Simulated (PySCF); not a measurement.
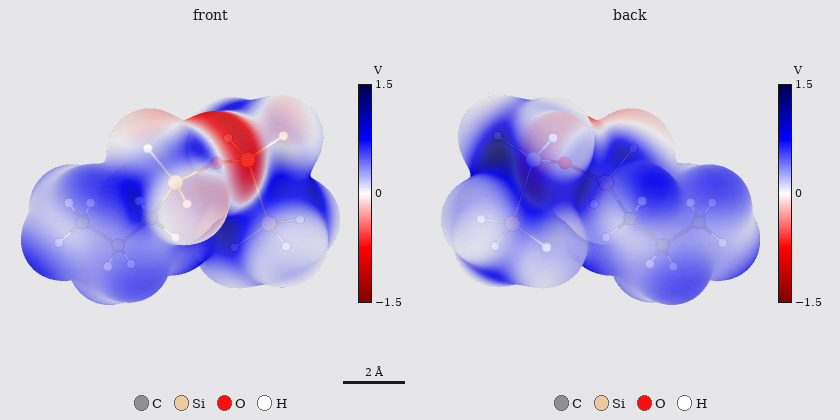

The picture shows: C3H14OSi3 (SMILES CCC[SiH2]O[SiH2][SiH3]). The electrostatic potential painted on the density surface at 0.002 e/bohr³, seen from the front and from behind; red is negative and blue positive.

Geometry: PBE0-D3(BJ)/def2-SVP.

Method: PBE0/pcSseg-1, SCF density, gas phase, non-relativistic in PySCF 2.14.0.

```xyz
21

C    -3.3230   -0.2288   -0.0596
C    -2.0866   -1.0625    0.2449
C    -0.7715   -0.4102   -0.1892
Si   -0.3647    1.2291    0.6390
O     1.2150    1.6463    0.3304
Si    2.6645    1.3023   -0.3917
Si    3.3787   -0.8754    0.1328
H    -3.3259    0.7237    0.4951
H    -3.3840    0.0180   -1.1319
H    -4.2442   -0.7663    0.2115
H    -2.0468   -1.2753    1.3277
H    -2.1822   -2.0460   -0.2457
H     0.0716   -1.0933    0.0159
H    -0.7662   -0.2472   -1.2827
H    -1.2327    2.3362    0.1382
H    -0.5423    1.1104    2.1192
H     3.6820    2.2785    0.1009
H     2.5590    1.4526   -1.8784
H     2.4665   -1.9079   -0.4522
H     3.4090   -1.0631    1.6170
H     4.7558   -1.0999   -0.4100
```

Q: Where is the surface potential most negative and most positive?

A: The most negative region (about −0.9 V, or −21 kcal/mol for a unit charge) lies over O5, the most positive (about +1.2 V, or +28 kcal/mol for a unit charge) over Si6 and Si7.

Q: How polar is the molecule by this calculation?

A: Its dipole moment is 1.20 D.

The PBE0/pcSseg-1 NMR shielding run behind this (21 atoms in its input) took 60 s on one thread of Arm Neoverse V1, with a peak memory of 0.93 GiB. The host was shared with other jobs, which can slow a run.
